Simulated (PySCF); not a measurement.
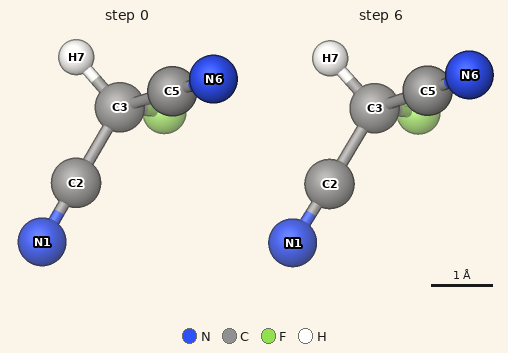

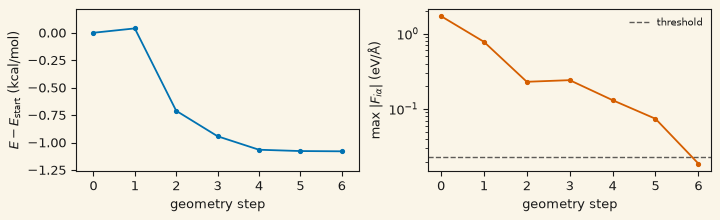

First and last geometry of a relaxation of C₃HFN₂, with the history of the run. Style: ball-and-stick. Shown from a free direction.

The start comes from GFN2-xTB.

Computed with PBE0-D3(BJ)/def2-SVP geometry optimisation, gas phase (PySCF). 

Question: What do the curves and the structures tell?

Answer: It converged. The largest moves after the best rigid fit, 0.076 Å, are those of N atoms. By element the largest moves are N 0.076 Å, H 0.040 Å, C 0.025 Å, F 0.017 Å. Near-neighbour distances that change, for instance: C–F 1.374 → 1.357 Å, C–N 1.140 → 1.155 Å, C–C 1.461 → 1.472 Å. Over 6 geometry steps the energy falls by 1.08 kcal/mol. The largest force component goes from 1.7 to 0.019 eV/Å. The run took of the order of 24 core-seconds on a shared host.
